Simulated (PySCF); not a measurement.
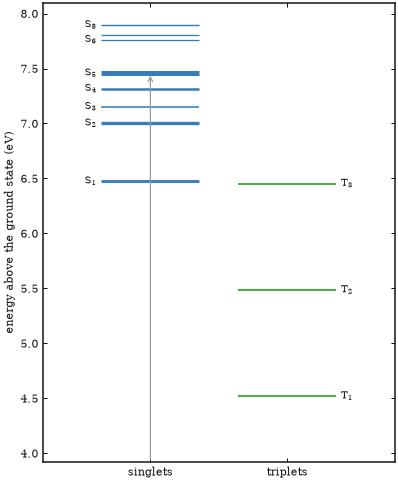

State diagram of C₅H₁₂BN, SMILES C=CCBN(C)C. Vertical TDDFT excitations, ωB97X-D/def2-SVPD in PySCF 2.14.0, at a GFN2-xTB geometry (no frequency check), gas phase. Triplets in the Tamm-Dancoff approximation; only the lowest 8 singlets and 3 triplets were computed. Thicker singlet lines are brighter; the arrow marks the brightest. S0, at zero, lies below the range drawn.

> What character does the calculation give T1?

Mixed, the largest part being HOMO → LUMO (49 %).

> What are the energy, strength and character of the state that the arrow marks?

S5 at 7.46 eV (166 nm), f = 0.272, mainly HOMO → LUMO+2 (50 %).

> What is the vertical gap between S1 and T1?

1.96 eV: S1 at 6.48 eV, T1 at 4.52 eV.

Note: the tight-binding geometry is rougher than a DFT one and adds to the error; one conformer of a flexible molecule; core orbitals are frozen in the response.

Timing: the TDDFT wB97X-D/def2-SVPD run behind this (19 atoms in its input) took 1.7 min on one thread of AMD EPYC, with a peak memory of 1 GiB. The host was shared with other jobs, which can slow a run.
